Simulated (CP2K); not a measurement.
**GeH3 (SMILES [GeH3]): AM1**

Aim: the energy change on altering one bond length of GeH3 at AM1, from 2 runs. 

The results are computed with CP2K 2026.2.

5 further runs of the same task are left out: 5 set aside as unsound or not needed.

### Step 1. The molecule

GeH3 has 4 atoms, charge 0, and is taken as a doublet. SMILES: `[GeH3]`. The shape is that of a PBE0-D4/def2-TZVP optimisation.

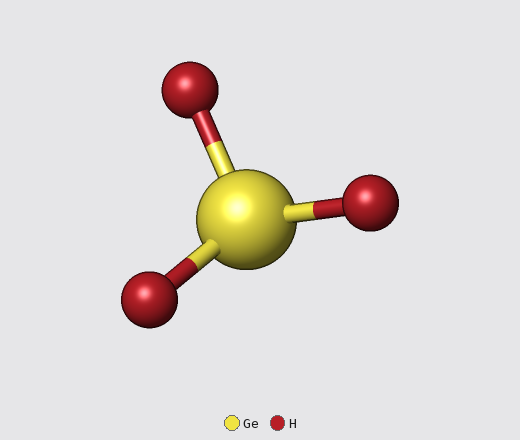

The structure, seen from a chosen angle (germanium yellow, hydrogen red).

### Step 2. A single-point energy at AM1

The input, calc.inp:

```
&GLOBAL
 PROJECT calc
 RUN_TYPE ENERGY
 PRINT_LEVEL MEDIUM
&END GLOBAL

&FORCE_EVAL
 METHOD Quickstep
 &DFT
  CHARGE 0
  MULTIPLICITY 2
  SPIN_POLARIZED T
  ! Quickstep
  &QS
   METHOD AM1
   EPS_DEFAULT 1.0E-10
   &SE
    &COULOMB
     CUTOFF [angstrom] 50
     RC_RANGE [angstrom] 0
    &END COULOMB
    &EXCHANGE
     CUTOFF [angstrom] 50
     RC_RANGE [angstrom] 0
    &END EXCHANGE
   &END SE
  &END QS
  ! no periodic images
  &POISSON
   PERIODIC NONE
   POISSON_SOLVER ANALYTIC
  &END POISSON
  &SCF
   SCF_GUESS ATOMIC
   EPS_SCF 1.0E-06
   MAX_SCF 50
   &OT ON
    MINIMIZER CG
    PRECONDITIONER FULL_ALL
   &END OT
   &OUTER_SCF
    EPS_SCF 1.0E-06
    MAX_SCF 10
   &END OUTER_SCF
  &END SCF
  &PRINT
   &MOMENTS
    PERIODIC F
    REFERENCE COM
    MAX_MOMENT 1
   &END MOMENTS
   &MO_CUBES
    NLUMO 3
    NHOMO -1
    WRITE_CUBE F
   &END MO_CUBES
   &HIRSHFELD OFF
   &END HIRSHFELD
  &END PRINT
 &END DFT
 ! structure
 &SUBSYS
  ! box in angstrom
  &CELL
   ABC [angstrom] 11.9 12.4 11.8
   PERIODIC NONE
  &END CELL
  &COORD
   UNIT bohr
   Ge     0.4055352    -0.2379165    -0.4712977
   H      1.9936611     0.2071140     1.9243081
   H     -1.6682502    -2.2221289    -0.0001890
   H     -0.7309461     2.2529315    -1.4528214
  &END COORD
  &TOPOLOGY
   &CENTER_COORDINATES
   &END CENTER_COORDINATES
  &END TOPOLOGY
 &END SUBSYS
&END FORCE_EVAL
```

Launch:

```
$ OMP_NUM_THREADS=1 cp2k.psmp -i calc.inp > calc.out 2>&1
```

The log of the run:

```text
CP2K| version string:                                       CP2K version 2026.2
[...]
 GLOBAL| Method name                                                        CP2K
[...]
 GLOBAL| Run type                                                         ENERGY
[...]
                             - Atoms:                                          4
[...]
                             - Spherical basis functions:                      7
[...]
 Number of electrons:                                                          4
[...]
     1 OT CG       0.15E+00    0.0     0.08284387        -3.9013753885 -3.90E+00
[...]
    32 OT CG       0.79E+00    0.0     0.00000084        -4.4814307776 -6.97E-11
  *** SCF run converged in    32 steps ***
  Core-core repulsion energy [eV]:                            106.94814975771429
  Core Hamiltonian energy [eV]:                              -169.10053767035768
  Two-electron integral energy [eV]:                         -119.58709040644717
  Electronic energy [eV]:                                    -228.89408287358128
  Total energy [eV]:                                         -121.94593311586698
  Atomic reference energy [eV]:                               123.55691816214545
  Heat of formation [kcal/mol]:                                37.15020065958219
[...]
 SE_DIPOLE| Moment [Debye]          0.09940154      -0.05831736      -0.11553241
 SE_DIPOLE| Derivative [a.u.]       0.00000000       0.00000000       0.00000000
 *** WARNING in qs_scf_post_se.F:140 :: Printing of MO cube files not ***
 *** implemented for Semi-Empirical method.                           ***
 ENERGY| Total FORCE_EVAL ( QS ) energy [hartree]             -4.481430777600287
[...]
```

Run time: 0.64 s. Hardware: 1 thread of Arm Neoverse V2, shared host.

### Step 3. The distorted shape, same level

The input, job.inp:

```
&GLOBAL
 PROJECT_NAME job
 RUN_TYPE ENERGY
 PRINT_LEVEL MEDIUM
&END GLOBAL
&FORCE_EVAL
 METHOD QUICKSTEP
 &DFT
  MULTIPLICITY 2
  SPIN_POLARIZED T
  # Quickstep
  &QS
   METHOD AM1
   EPS_DEFAULT 1.0E-10
   &SE
    &COULOMB
     CUTOFF [angstrom] 50
     RC_RANGE [angstrom] 0
    &END COULOMB
    &EXCHANGE
     CUTOFF [angstrom] 50
     RC_RANGE [angstrom] 0
    &END EXCHANGE
   &END SE
  &END QS
  # isolated system
  &POISSON
   PERIODIC NONE
   POISSON_SOLVER ANALYTIC
  &END POISSON
  &SCF
   SCF_GUESS ATOMIC
   EPS_SCF 1.0E-06
   MAX_SCF 50
   &OT
    MINIMIZER CG
    PRECONDITIONER FULL_ALL
   &END OT
   &OUTER_SCF
    EPS_SCF 1.0E-06
    MAX_SCF 10
   &END OUTER_SCF
  &END SCF
  &PRINT
   &MOMENTS
    PERIODIC F
    REFERENCE COM
    MAX_MOMENT 1
   &END MOMENTS
   &MO_CUBES
    NLUMO 3
    NHOMO -1
    WRITE_CUBE F
   &END MO_CUBES
   &HIRSHFELD OFF
   &END HIRSHFELD
  &END PRINT
 &END DFT
 &SUBSYS
  &CELL
   ABC 11.9 12.6 11.9
   PERIODIC NONE
  &END CELL
  &COORD
   UNIT bohr
   Ge     0.5760282    -0.6115891    -0.3240502
   H      2.1641540    -0.1665586     2.0715556
   H     -1.4977572    -2.5958015     0.1470585
   H     -0.7309461     2.2529315    -1.4528214
  &END COORD
  &TOPOLOGY
   &CENTER_COORDINATES
   &END CENTER_COORDINATES
  &END TOPOLOGY
 &END SUBSYS
&END FORCE_EVAL
```

Launch:

```
$ OMP_NUM_THREADS=1 cp2k.psmp -i job.inp > job.out 2>&1
```

The log of the run:

```text
CP2K| version string:                                       CP2K version 2026.2
[...]
 GLOBAL| Method name                                                        CP2K
[...]
 GLOBAL| Run type                                                         ENERGY
[...]
                             - Atoms:                                          4
[...]
                             - Spherical basis functions:                      7
[...]
 Number of electrons:                                                          4
[...]
     1 OT CG       0.15E+00    0.0     0.07960040        -3.8983115516 -3.90E+00
[...]
    31 OT CG       0.84E+00    0.0     0.00000063        -4.4708000492 -2.43E-11
  *** SCF run converged in    31 steps ***
  Core-core repulsion energy [eV]:                            103.10739556359229
  Core Hamiltonian energy [eV]:                              -169.09694177974197
  Two-electron integral energy [eV]:                         -111.33422013965846
  Electronic energy [eV]:                                    -224.76405184957122
  Total energy [eV]:                                         -121.65665628597891
  Atomic reference energy [eV]:                               123.55691816214545
  Heat of formation [kcal/mol]:                                43.82108336040887
[...]
 SE_DIPOLE| Moment [Debye]          0.14210685      -0.15958454      -0.06892506
 SE_DIPOLE| Derivative [a.u.]       0.00000000       0.00000000       0.00000000
 *** WARNING in qs_scf_post_se.F:140 :: Printing of MO cube files not ***
 *** implemented for Semi-Empirical method.                           ***
 ENERGY| Total FORCE_EVAL ( QS ) energy [hartree]             -4.470800049247294
[...]
```

It took 0.62 s on 1 thread of Arm Neoverse V2, shared host.

### Step 4. What came out

Level: AM1.

```
                                                          quantity          value
                                         first shape: total energy    -4.48143 Eh
                                        first shape: dipole moment         0.16 D
                                    first shape: heat of formation  37.2 kcal/mol
                                     distorted shape: total energy    -4.47080 Eh
                                    distorted shape: dipole moment         0.22 D
                                distorted shape: heat of formation  43.8 kcal/mol
energy change with the Ge1–H4 bond stretched from 1.539 to 1.770 Å       0.289 eV
```

With the Ge1–H4 bond stretched from 1.539 to 1.770 Å the energy rises by 0.29 eV (27.9 kJ/mol). The first shape isn't relaxed at this level, so the change isn't measured from a minimum.
